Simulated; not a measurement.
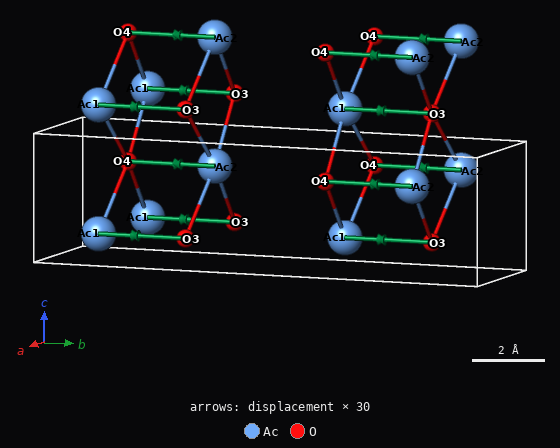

A relaxation of a crystal of AcO (built on the CrB type) (coarse preliminary run). The starting structure is drawn; green arrows show the displacements (the part carried along by the change of the cell is left out), 30 times their true length.

The picture is a ball-and-stick view of the conventional cell (2 times the calculation's cell), repeated 1 × 1 × 2 with one cell outlined, seen slightly off an axis. Lengths and directions refer to the drawn axes.

Case: volume 22.665 Å^3/atom.

Level of theory: DFT PBEsol, scalar-relativistic, plane waves, PAW. (plane-wave cutoff 600 eV; k-point mesh 6 × 6 × 6; occupations gaussian; smearing width 0.05 eV; no spin polarisation; cell relaxed at fixed volume; force threshold 0.04 eV/Å; at most 40 steps)

Question: What did the optimiser do to the structure, and how much energy did it gain?

Answer: The largest moves relative to the cell, 0.057 Å, are those of O3 and O4. O3 goes along −b. Largest moves by element: O 0.057 Å, Ac 0.044 Å. The drawn cell changes at constant volume: a 3.683 → 3.645 Å (−1.0 %), b 13.459 → 13.755 Å (+2.2 %), c 3.658 → 3.617 Å (−1.1 %). Among the contacts that change: Ac1–O3 2.634 → 2.592 Å, Ac1–O4 2.600 → 2.573 Å. The space group stays Cmcm (No. 63). The energy falls by 35.1 meV per cell of the calculation in 2 accepted moves (4 points after the start). Largest force component: 0.32 eV/Å at the start, 0.02 eV/Å at the end. The pressure goes from −0.86 to 1.75 GPa. The line search rejected the trial step at point 1 of the run. The SCF was repeated once at an unchanged geometry on a basis and grid sized afresh for the cell, which shifted the energy by less than 0.05 meV per cell of the calculation at most.

The PBEsol fixed-volume relaxation behind this (4 atoms in its input) took 32 s (wall time) on 4 threads (processor not recorded). The program was a development build.
